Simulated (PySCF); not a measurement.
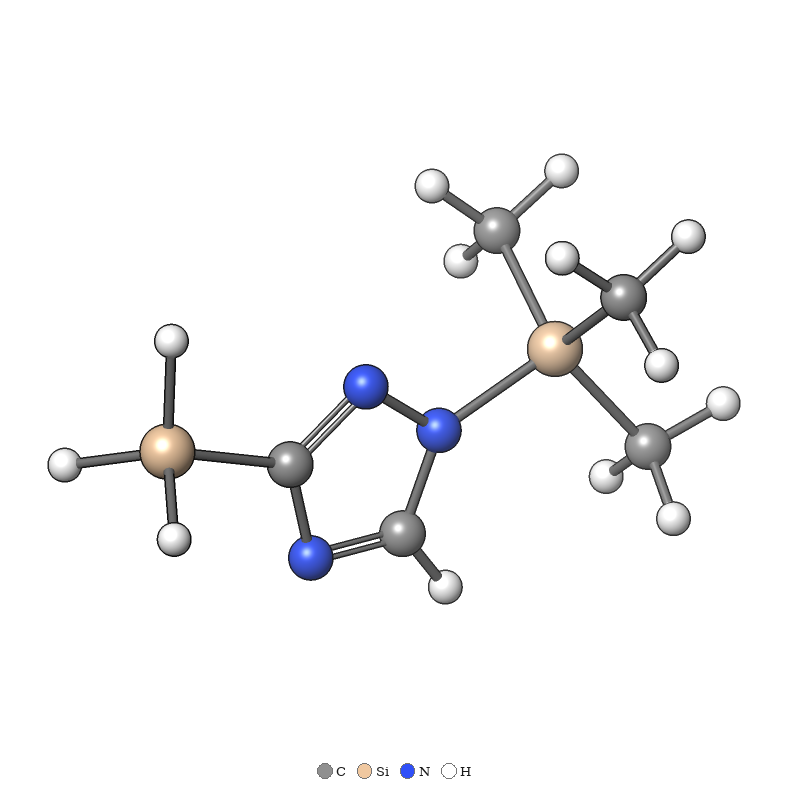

Computed geometry: GFN2-xTB optimisation. No frequency run is at hand to confirm it as a minimum. Level of theory: PBE0/pcSseg-1, gas phase (PySCF 2.14.0).

What does the calculation give?

The species is C₅H₁₃N₃Si₂ (`C[Si](C)(C)n1cnc([SiH3])n1`).
- dipole moment: 3.87 D
- HOMO energy (Kohn–Sham orbital): −7.66 eV
- LUMO energy (Kohn–Sham orbital): −0.01 eV
- HOMO–LUMO gap: 7.65 eV

The geometry is semi-empirical. Around Si such bond lengths and angles can be off by a tenth of an ångström or more and by several degrees, and values that hang on the shape move with them.

Time and hardware: the PBE0/pcSseg-1 NMR shielding run behind this (23 atoms in its input) took 2.9 min of wall time on one thread (processor not recorded).
